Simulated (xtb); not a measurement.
## Frequency calculation of Si₃PH₉O (part 1 of 2)

- system: Si₃PH₉O
- method: GFN2-xTB (xtb 6.7.1 later snapshot)

The geometry was optimised with GFN2-xTB.

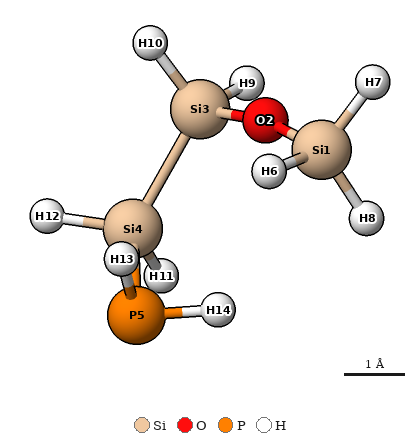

*The input geometry (ball-and-stick view, seen at a tilt; atoms are numbered from 1 in the order of the input).*

Bond lengths as drawn: H–P 1.39 Å, H–Si 1.46 to 1.47 Å, O–Si 1.62 Å, P–Si 2.25 Å and Si–Si 2.32 Å.

### Key numbers

| quantity | value |
| --- | --- |
| outcome | converged |
| electrons treated | 32 |
| total energy | −16.460839 hartree |
| dispersion energy | −0.012094 hartree |
| basis functions | 53 |
| HOMO | −9.96 eV |
| LUMO | −6.12 eV |
| zero-point energy | 0.078181 hartree |
| dipole moment | 1.99 D |
| wavenumbers, lowest and highest | 17 and 2367 cm⁻¹ |
| hardware | 1 thread of Arm Neoverse V2, 24 GiB of memory available, shared host |
| wall time | 0.6 s |
| peak memory | 0.073 GiB |

### Remarks

Settings chosen away from the usual ones: method = gfn2-xtb; task = frequencies; x = {"hess_step": 0.01}; geo = {"prev": "A"}.

### Input (geom.xyz)
```
14

Si    -1.637634     1.506673     0.728223
O     -0.307882     0.689074     1.156597
Si     1.011440    -0.250575     1.261612
Si     1.191495    -1.513749    -0.679429
P      0.088086    -0.751085    -2.483185
H     -1.299491     2.281880    -0.464592
H     -1.963453     2.352147     1.871162
H     -2.672657     0.510927     0.451149
H      0.802250    -1.034059     2.482877
H      2.112023     0.695161     1.481161
H      0.711155    -2.898880    -0.539389
H      2.587540    -1.624451    -1.133131
H      0.481075     0.567490    -2.320533
H     -1.103959    -0.530552    -1.812510
```

### File xcontrol
```
$hess
   step=0.01
$end
```

Run as:
```bash
xtb --hess -I xcontrol --gfn 2 -- geom.xyz > out.txt 2> xtb.err
```

### The program's output
```
* xtb version 6.7.1
   ID    Z sym.   atoms
    1   14 Si     1, 3, 4
    2    8 O      2
    3   15 P      5
    4    1 H      6-14

           -------------------------------------------------
          |                Calculation Setup                |
           -------------------------------------------------

          program call               : xtb --hess -I xcontrol --gfn 2 -- geom.xyz
          coordinate file            : geom.xyz
          omp threads                :                     1

           -------------------------------------------------
          |                 G F N 2 - x T B                 |
           -------------------------------------------------

      * Hamiltonian:
        H0-scaling (s, p, d)           1.850000    2.230000    2.230000
        zeta-weighting                 0.500000
      * Dispersion:
        s8                             2.700000
        a1                             0.520000
        a2                             5.000000
        s9                             5.000000
      * Repulsion:
        kExp                           1.500000    1.000000
        rExp                           1.000000
      * Coulomb:
        alpha                          2.000000
        third order                    shell-resolved
        anisotropic                    true
        a3                             3.000000
        a5                             4.000000
        cn-shift                       1.200000
        cn-exp                         4.000000
        max-rad                        5.000000

          ...................................................
          :                      SETUP                      :
          :.................................................:
          :  # basis functions                  53          :
          :  # atomic orbitals                  49          :
          :  # shells                           23          :
          :  # electrons                        32          :
          :  max. iterations                   250          :
          :  Hamiltonian                  GFN2-xTB          :
          :  restarted?                      false          :
          :  GBSA solvation                  false          :
          :  PC potential                    false          :
          :  electronic temp.          300.0000000     K    :
          :  accuracy                    1.0000000          :
          :  -> integral cutoff          0.2500000E+02      :
          :  -> integral neglect         0.1000000E-07      :
          :  -> SCF convergence          0.1000000E-05 Eh   :
          :  -> wf. convergence          0.1000000E-03 e    :
          :  Broyden damping             0.4000000          :
          :  net charge                          0          :
          :  unpaired electrons                  0          :
          ...................................................

 iter      E             dE          RMSdq      gap      omega  full diag
   1    -16.4077009 -0.164077E+02  0.800E+00    3.48       0.0  T
   2    -16.5797577 -0.172057E+00  0.375E+00    3.71       1.0  T
   3    -16.5837449 -0.398720E-02  0.250E+00    3.77       1.0  T
   4    -16.5848432 -0.109831E-02  0.892E-01    3.81       1.0  T
   5    -16.5850348 -0.191571E-03  0.486E-01    3.85       1.0  T
   6    -16.5853635 -0.328646E-03  0.232E-01    3.85       1.0  T
   7    -16.5854666 -0.103169E-03  0.915E-02    3.84       1.0  T
   8    -16.5854703 -0.368994E-05  0.521E-02    3.84       1.0  T
   9    -16.5854719 -0.161539E-05  0.204E-02    3.84       1.3  T
  10    -16.5854723 -0.387521E-06  0.950E-03    3.84       2.8  T
  11    -16.5854724 -0.261937E-07  0.430E-03    3.84       6.2  T
  12    -16.5854724 -0.399587E-07  0.253E-03    3.84      10.6  T
  13    -16.5854724 -0.222356E-07  0.701E-04    3.84      38.1  T
  14    -16.5854724 -0.144946E-08  0.398E-04    3.84      67.2  T

   *** convergence criteria satisfied after 14 iterations ***

         #    Occupation            Energy/Eh            Energy/eV
      -------------------------------------------------------------
         1        2.0000           -0.7920303             -21.5522
       ...           ...                  ...                  ...
        10        2.0000           -0.4381013             -11.9213
        11        2.0000           -0.4326825             -11.7739
        12        2.0000           -0.4307813             -11.7222
        13        2.0000           -0.4262572             -11.5990
        14        2.0000           -0.4181935             -11.3796
        15        2.0000           -0.3917774             -10.6608
        16        2.0000           -0.3659790              -9.9588 (HOMO)
        17                         -0.2249306              -6.1207 (LUMO)
        18                         -0.2143737              -5.8334
        19                         -0.1999989              -5.4422
        20                         -0.1951334              -5.3098
        21                         -0.1840858              -5.0092
       ...                                ...                  ...
        49                          1.0768877              29.3036
      -------------------------------------------------------------
                  HL-Gap            0.1410484 Eh            3.8381 eV
             Fermi-level           -0.2954548 Eh           -8.0397 eV

 SCC (total)                   0 d,  0 h,  0 min,  0.010 sec
 SCC setup                      ...        0 min,  0.000 sec (  0.795%)
 Dispersion                     ...        0 min,  0.000 sec (  0.593%)
 classical contributions        ...        0 min,  0.000 sec (  0.089%)
 integral evaluation            ...        0 min,  0.001 sec ( 13.002%)
 iterations                     ...        0 min,  0.006 sec ( 60.483%)
 molecular gradient             ...        0 min,  0.002 sec ( 24.200%)
 printout                       ...        0 min,  0.000 sec (  0.733%)

         :::::::::::::::::::::::::::::::::::::::::::::::::::::
         ::                     SUMMARY                     ::
         :::::::::::::::::::::::::::::::::::::::::::::::::::::
         :: total energy             -16.460838617773 Eh    ::
         :: gradient norm              0.000103300698 Eh/a0 ::
         :: HOMO-LUMO gap              3.838122267898 eV    ::
         ::.................................................::
         :: SCC energy               -16.585427685078 Eh    ::
         :: -> isotropic ES            0.057316800682 Eh    ::
         :: -> anisotropic ES         -0.001478044581 Eh    ::
         :: -> anisotropic XC          0.003279689797 Eh    ::
         :: -> dispersion             -0.012093808445 Eh    ::
         :: repulsion energy           0.124589067305 Eh    ::
         :: add. restraining           0.000000000000 Eh    ::
         :: total charge               0.000000000000 e     ::
         :::::::::::::::::::::::::::::::::::::::::::::::::::::

           -------------------------------------------------
          |                Numerical Hessian                |
           -------------------------------------------------
step length          :   0.01000
SCC accuracy         :   0.30000
Hessian scale factor :   1.00000
frozen atoms in %    :   0.00000    0
RMS gradient         :   0.00010
estimated CPU  time      0.01 min

writing file <hessian>, containing the non-mass-weighted Hessian matrix in atomic units (Eₕ/Bohr²).

 projected vibrational frequencies (cm⁻¹)
eigval :       -0.00    -0.00    -0.00    -0.00     0.00     0.00
eigval :       17.26    42.97    56.65    74.98    85.62   116.82
eigval :      188.68   336.33   396.29   429.04   489.60   537.51
eigval :      553.43   592.19   604.23   606.47   614.00   696.09
eigval :      717.71   739.34   773.92   776.94   781.01   808.07
eigval :      826.56  1101.12  1149.53  2164.56  2172.37  2195.28
eigval :     2217.05  2249.92  2262.43  2280.48  2296.43  2366.75
           -------------------------------------------------
          |                Property Printout                |
           -------------------------------------------------

    * Orbital Energies and Occupations

         #    Occupation            Energy/Eh            Energy/eV
      -------------------------------------------------------------
         1        2.0000           -0.7920308             -21.5523
       ...           ...                  ...                  ...
         4        2.0000           -0.6237569             -16.9733
         5        2.0000           -0.5858281             -15.9412
         6        2.0000           -0.4997026             -13.5976
         7        2.0000           -0.4992534             -13.5854
         8        2.0000           -0.4910883             -13.3632
         9        2.0000           -0.4629876             -12.5985
        10        2.0000           -0.4381019             -11.9214
        11        2.0000           -0.4326826             -11.7739
        12        2.0000           -0.4307816             -11.7222
        13        2.0000           -0.4262593             -11.5991
        14        2.0000           -0.4181946             -11.3797
        15        2.0000           -0.3917772             -10.6608
        16        2.0000           -0.3659793              -9.9588 (HOMO)
        17                         -0.2249314              -6.1207 (LUMO)
        18                         -0.2143735              -5.8334
        19                         -0.1999997              -5.4423
        20                         -0.1951348              -5.3099
        21                         -0.1840874              -5.0093
        22                         -0.1699380              -4.6242
        23                         -0.1650952              -4.4925
        24                         -0.1588488              -4.3225
        25                         -0.1386878              -3.7739
        26                         -0.1333750              -3.6293
        27                         -0.1219827              -3.3193
       ...                                ...                  ...
        49                          1.0768875              29.3036
      -------------------------------------------------------------
                  HL-Gap            0.1410479 Eh            3.8381 eV
             Fermi-level           -0.2954553 Eh           -8.0397 eV

     #   Z          covCN         q      C6AA      α(0)
     1  14          3.568     0.519    98.166    19.061
     2   8          1.540    -0.462    22.173     6.352
     3  14          3.586     0.461    99.299    19.152
     4  14          3.698     0.389    99.946    19.147
     5  15          2.882    -0.270   172.937    23.631
     6   1          0.919    -0.100     5.564     3.689
     7   1          0.920    -0.090     5.241     3.581
     8   1          0.918    -0.102     5.630     3.711
     9   1          0.918    -0.091     5.270     3.591
    10   1          0.917    -0.088     5.171     3.556
    11   1          0.916    -0.093     5.311     3.604
    12   1          0.916    -0.103     5.686     3.730
    13   1          0.977     0.013     2.836     2.631
    14   1          0.977     0.018     2.758     2.595

 Mol. C6AA /au·bohr⁶  :       4477.657423
 Mol. C8AA /au·bohr⁸  :     191553.968406
 Mol. α(0) /au        :        118.032644

Wiberg/Mayer (AO) data.
largest (>0.10) Wiberg bond orders for each atom

 ---------------------------------------------------------------------------
     #   Z sym  total        # sym  WBO       # sym  WBO       # sym  WBO
```
